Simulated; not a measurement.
**Single-point calculation, with input and output: Al$_{3}$Ru$_{2}$**

Al$_{3}$Ru$_{2}$ (P6₃/m, 10 atoms in the cell), computed with DFT, PBE, plane waves, norm-conserving potentials, Ueff = 2 eV on Ru d, no spin polarisation.

The structure was made by a generator, so it may or may not be a known phase.

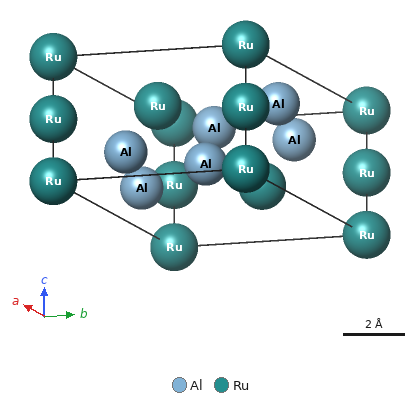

The structure as given in the input (spheres-only view of the cell of the calculation, seen at an oblique angle).

### Input
```yaml
crystal:
  lattice:
    - [6.3958433392, 0.0, 0.0]
    - [-3.1979216696, 5.5389628104, 0.0]
    - [0.0, 0.0, 4.5349334737]
  atoms:
    - { symbol: Al, position: [0.4095056747, 0.0882515736, 0.25] }
    - { symbol: Al, position: [0.3212541011, 0.4095056747, 0.75] }
    - { symbol: Al, position: [0.9117484264, 0.3212541011, 0.25] }
    - { symbol: Al, position: [0.5904943253, 0.9117484264, 0.75] }
    - { symbol: Al, position: [0.6787458989, 0.5904943253, 0.25] }
    - { symbol: Al, position: [0.0882515736, 0.6787458989, 0.75] }
    - { symbol: Ru, position: [0.0, 0.0, 0.0] }
    - { symbol: Ru, position: [0.0, 0.0, 0.5] }
    - { symbol: Ru, position: [0.3333333333, 0.6666666667, 0.25] }
    - { symbol: Ru, position: [0.6666666667, 0.3333333333, 0.75] }
basis:
  ecutwfc: 420
kpoints:
  mp_grid: { grid: [6, 6, 8] }
hamiltonian:
  xc: pbe
  hubbard: { sites: [{ species: Ru, l: d, u_eff: 2.0 }], double_counting: fll }
  pseudopotentials: { kind: nc }
scf:
  occupations: { method: gaussian, width: 0.1 }
  lower_state_search: "off"
output:
  forces: true
  eigenvalues: true
  stress: true
```

Run on 1 thread of Intel Xeon @ 2.50GHz (Skylake/Cascade Lake), 189 GiB of memory available, shared host.

Command:
```bash
dft run input.yaml --threads 1 --pin off --max-ram 2560MiB --backend cpu --events-out ev --progress --plain --runs-dir out
```

### Log
```
Warning: basis.ecutwfc = 420 eV is below the records' recommended 1142.878222 eV, and the density's cutoff is lower with it unless basis.ecutrho_ratio is high enough to keep the records' density cutoff: compare with a run at a higher cutoff
Engine: dft, x86_64-unknown-linux-gnu
Pseudopotentials: kind: nc
Pseudopotential: Al, nc, valence charge 3, recommended cutoff 544.227725 eV (normal), Al.nc.paw
Pseudopotential: Ru, nc, valence charge 16, recommended cutoff 1142.878222 eV (normal), Ru.nc.paw
Functional definition: PBE
  parameter kappa = 0.804
  parameter beta = 0.06672455060314922
  exchange = pbe_x(kappa = kappa, mu = beta*pi^2/3)
  correlation = pbe_c(beta = beta)
Crystal: 10 atoms, lattice volume = 160.656 Å³
Basis set: ecut = 420 eV, 3147 PW (Γ), exchange–correlation on 90×90×64 points (8 copies of the dense FFT grid, shifted against one another)
Bands: 51, of which v1, the nominal top of the filled ones, is band 41 counted from 1 (40 counted from 0)
Symmetry: 12 space group operations
Space group: P63/m (ITA 176), of the structure as read, at distance tolerance 5.4e-5 Å
k-points: 40 of 288
Non-local potential: Al, projectors of the file, l = 0: 2, l = 1: 2, l = 2: 2
Non-local potential: Ru, projectors of the file, l = 0: 2, l = 1: 2, l = 2: 2
Initial density: superposition of atomic densities (chi_scale 0.1, normalization cell, long waves of neutral atoms under a Hubbard term (reshape's long-wave potential 0.02 eV rms, cloud 2.67 Å wide))
Initial wavefunctions: pseudopotential atomic-orbital guess
Functional: x = pbe(κ = 0.804, μ = 0.2195149727645171), c = pbe(β = 0.06672455060314922)
SCF iter   1: F=—  HF=-11959.138518 eV  |F-HF|=—  |Δ(HF+E_count)|=         —  Δρ=1.57e-1  dr2=4.14e1  ethr=3.10e-3  ⟨swp⟩=8.6  Hψ=9036  notcnv=0
preconditioner: auto → Kerker (q_TF=auto, 2.439 Å⁻¹)  [metal: Δε(μ)=0.004 eV  Ē_g=5.415 eV  σ=0.100 eV  W_gap=0.02  n_scr=44 (ndim 8)  ℏωp=20.7 eV  f_vac=0.000  D(μ)=5.68/eV (n_scr^D=44)]
SCF iter   2: F=—  HF=-11952.762298 eV  |F-HF|=—  |Δ(HF+E_count)|=    6.38e0  Δρ=5.16e-2  dr2=2.55e0  ethr=3.10e-3  ⟨swp⟩=4.0  Hψ=5290  notcnv=0  defer=102
SCF iter   3: F=—  HF=-11952.754770 eV  |F-HF|=—  |Δ(HF+E_count)|=   7.53e-3  Δρ=2.93e-2  dr2=6.92e-1  ethr=3.10e-3  ⟨swp⟩=1.7  Hψ=2431  notcnv=0  defer=98
SCF iter   4: F=—  HF=-11952.755606 eV  |F-HF|=—  |Δ(HF+E_count)|=   8.36e-4  Δρ=1.32e-2  dr2=4.03e-1  ethr=8.44e-4  ⟨swp⟩=2.0  Hψ=2884  notcnv=0  defer=103
SCF iter   5: F=—  HF=-11952.702317 eV  |F-HF|=—  |Δ(HF+E_count)|=   5.33e-2  Δρ=3.10e-3  dr2=1.24e-2  ethr=4.92e-4  ⟨swp⟩=2.4  Hψ=3333  notcnv=0  defer=96
SCF iter   6: F=—  HF=-11952.700377 eV  |F-HF|=—  |Δ(HF+E_count)|=   1.94e-3  Δρ=4.45e-4  dr2=3.88e-4  ethr=1.51e-5  ⟨swp⟩=2.2  Hψ=2987  notcnv=0  defer=96
SCF iter   7: F=—  HF=-11952.700301 eV  |F-HF|=—  |Δ(HF+E_count)|=   7.61e-5  Δρ=7.04e-5  dr2=8.93e-6  ethr=4.73e-7  ⟨swp⟩=2.2  Hψ=2957  notcnv=0  defer=96
SCF iter   8: F=—  HF=-11952.700297 eV  |F-HF|=—  |Δ(HF+E_count)|=   3.47e-6  Δρ=1.56e-5  dr2=3.71e-7  ethr=1.09e-8  ⟨swp⟩=2.0  Hψ=3277  notcnv=0  defer=96
SCF iter   9: F=-11952.700297 eV  HF=-11952.700297 eV  |F-HF|=2.30e-8  |Δ(HF+E_count)|=   3.79e-8  Δρ=3.56e-6  dr2=3.34e-8  ethr=1.22e-10  ⟨swp⟩=13.9  Hψ=10821  notcnv=0
SCF 1 converged in 9 iterations: F = -11952.700297 eV  dr2 = 3.34e-8
```

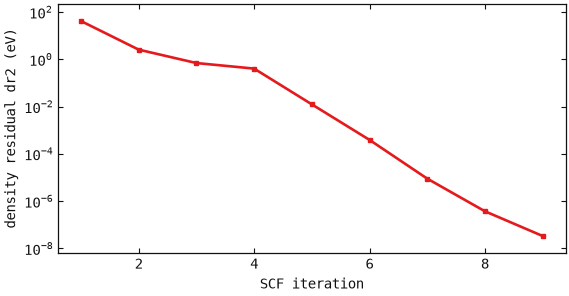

Convergence of the self-consistent field: density residual dr2 against the SCF iteration. The residual falls at every step.

```
SCF converged after 9 iterations
Free energy (F): -11952.700297 eV
Harris-Foulkes:  -11952.700297 eV  (|F-HF|=2.30e-8)
Internal energy: -11952.669320 eV  (E = F + TS)
E sigma→0 (E₀):  -11952.684809 eV
Entropy (-TS):   -0.030977 eV (-3.098 meV/atom)
Fermi energy:    12.299519 eV
--- Per-component energies (eV) ---
  E_band       = -756.160621
  E_kinetic    = 3621.239081
  E_local      = -10640.588761  (includes V_loc(G=0)·N_el)
  E_nonlocal   = 1371.075718
  E_hartree    = 3305.880651
  E_xc         = -2659.040002
  E_vxc        = -1702.772799  (∫ρ·V_xc dr)
  E_hubbard    = 6.924256  (on-site DFT+U / exact-exchange correction)
  E_vhub       = -16.884937  (the Hubbard potential's part of the band-sum identity)
  E_ewald      = -6958.160262
  E_smearing   = -0.030977  (= −TS)
  E_closure    = 0.000000  (closes the sum)
  Σ components = -11952.700297   (vs F -11952.700297, Δ=0.00e0)
--- Forces (eV/Å), atoms counted from 1 ---
  atom   1  Al    -0.00247322    -0.00157455     0.00000000
  atom   2  Al     0.00012699    -0.00292914     0.00000000
  atom   3  Al     0.00260021    -0.00135459     0.00000000
  atom   4  Al     0.00247322     0.00157455     0.00000000
  atom   5  Al    -0.00012699     0.00292914     0.00000000
  atom   6  Al    -0.00260021     0.00135459     0.00000000
  atom   7  Ru     0.00000000    -0.00000000     0.00000000
  atom   8  Ru     0.00000000     0.00000000     0.00000000
  atom   9  Ru     0.00000000    -0.00000000     0.00000000
  atom  10  Ru     0.00000000     0.00000000     0.00000000
  max |Σ_I F_I| component: 4.77e-18 eV/Å
--- Stress (GPa, compression-positive) ---
       -1.667114      -0.000000      -0.000000
        0.000000      -1.667114       0.000000
       -0.000000       0.000000      -1.512150
  P = ⅓ Tr σ = -1.6155 GPa (-16.155 kbar)
--- Band table (eV; the first three rows and the last of 40) ---
  k-point 0: bands = ["-59.6912", "-59.0925", "-58.5890", "-58.3210", "-32.7059", "-30.9598", "-30.9598", "-30.6508", "-30.6508", "-30.3549", "-30.1288", "-30.1288", "-30.1228", "-30.1176", "-30.1176", "-30.1099", "2.8814", "6.2036", "6.3015", "6.3015", "6.3037", "7.2970", "7.2970", "7.4965", "7.4965", "8.3888", "9.2324", "9.2324", "9.3240", "9.3240", "9.4437", "10.2416", "10.3945", "10.3945", "10.9205", "11.2586", "11.2586", "11.5654", "11.5654", "11.9372", "11.9372", "13.3778", "13.7244", "13.9224", "13.9224", "14.8383", "14.8383", "14.9759", "15.8673", "15.8673", "16.7950"]
  k-point 1: bands = ["-59.5982", "-59.1799", "-58.4477", "-58.4344", "-32.6274", "-30.9454", "-30.9454", "-30.6639", "-30.6639", "-30.4493", "-30.1225", "-30.1225", "-30.1217", "-30.1217", "-30.1172", "-30.1164", "2.9980", "6.3152", "6.3599", "6.3599", "6.5152", "7.3753", "7.3753", "7.4981", "7.4981", "8.5017", "8.8591", "9.1296", "9.1296", "9.3411", "9.3411", "10.4609", "10.4609", "10.6695", "10.9397", "11.1264", "11.1264", "11.5360", "11.5360", "11.9487", "11.9487", "13.1436", "13.6632", "13.6632", "13.7305", "14.0102", "14.8672", "14.8672", "15.3224", "15.3224", "16.9082"]
  k-point 2: bands = ["-59.5553", "-59.2683", "-58.5268", "-58.4315", "-32.3926", "-30.9151", "-30.9151", "-30.7235", "-30.6993", "-30.6993", "-30.1251", "-30.1251", "-30.1225", "-30.1225", "-30.1218", "-30.1141", "3.3487", "6.1116", "6.5201", "6.5201", "7.3334", "7.4416", "7.4416", "7.6611", "7.6611", "8.3888", "8.8246", "8.9458", "8.9458", "9.4059", "9.4059", "10.5734", "10.5734", "10.8359", "10.8359", "10.9565", "11.0171", "11.3138", "11.3138", "11.9215", "11.9215", "12.3620", "12.5228", "13.0141", "13.0141", "13.5351", "14.6738", "14.6738", "14.7340", "14.7340", "17.1912"]
  k-point 39: bands = ["-59.3349", "-59.3349", "-58.4082", "-58.4082", "-31.5813", "-31.5813", "-30.8064", "-30.8064", "-30.8063", "-30.8063", "-30.1216", "-30.1216", "-30.1215", "-30.1215", "-30.1160", "-30.1160", "5.4205", "5.4205", "6.2399", "6.2399", "6.5053", "6.5053", "8.5952", "8.5952", "8.6422", "8.6422", "9.0028", "9.0028", "9.6659", "9.6659", "9.7458", "9.7458", "10.1612", "10.1612", "10.5087", "10.5087", "10.8342", "10.8342", "11.1924", "11.1924", "11.3104", "11.3104", "12.5614", "12.5614", "13.6797", "13.6797", "14.4738", "14.4738", "16.7806", "16.7806", "17.0403"]
Occupation matrices written to [file]
```

### Summary

- outcome: converged
- space group (tolerance 0.01 Å): P6₃/m (176)
- electrons treated: 82
- free energy: −11952.7003 eV
- Fermi energy: 12.300 eV
- gap on the k-point mesh: none (metallic)
- pressure: −1.62 GPa
- largest force (length of the vector): 0.003 eV/Å
- wall time: 42 s
- peak memory: 0.72 GiB

Settings chosen away from the usual ones: scf.lower_state_search set to off; hamiltonian.hubbard set to {"sites": [{"species": "Ru", "l": "d", "u_eff": 2.0}], "double_counting": "fll"}; hamiltonian.pseudopotentials set to {"kind": "nc"}. These settings are looser than, or depart from, a standard set-up, so the numbers are not reference values for this system. The program warns: the cutoff is below the recommended one.
